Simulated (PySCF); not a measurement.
# C4H6N2 (3-methylpyrazole): the cost of one run

Programs: PySCF 2.14.0, with density-fitted response routines of our own. Each step states its level of theory. These are calculated values for one molecule in the gas phase, unless marked as measured. Atoms count from 0, in the outputs and in this text.

### 1 Starting geometry

12 atoms, charge 0, multiplicity 1; geometry from: MMFF94s.

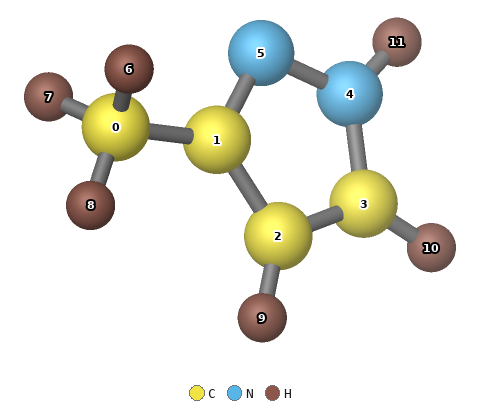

As it starts; carbon yellow, nitrogen blue, hydrogen brown, atoms numbered; sticks join atoms by distance.

### 2 Geometry optimisation at PBE0-D3(BJ)/def2-SVP

What the job is given:

```
{"job": {"xc": "PBE0", "basis": "def2-SVP", "d3": "d3bj", "grid": 1, "kind": "geom"}, "charge": 0, "multiplicity": 1}
C      1.892175    -0.033762     0.162739
C      0.411629    -0.066649     0.106042
C     -0.444308     0.629295    -0.778339
C     -1.713644     0.253063    -0.412395
N     -1.562123    -0.613121     0.629152
N     -0.279961    -0.825638     0.965309
H      2.231345     0.325555     1.139623
H      2.305261    -1.034115    -0.001879
H      2.301719     0.631967    -0.603708
H     -0.169499     1.310086    -1.571451
H     -2.689831     0.518133    -0.791337
H     -2.282763    -1.094815     1.156245
```

The run is started by

```bash
$ OMP_NUM_THREADS=1 python probes_run.py task.json out
```

One launch serves the whole session: the jobs run in the order shown.

Q: Estimate the wall time and peak memory of this first job on 1 thread of Arm Neoverse V2, shared host.

About 26 s, with a peak of 0.46 GiB.
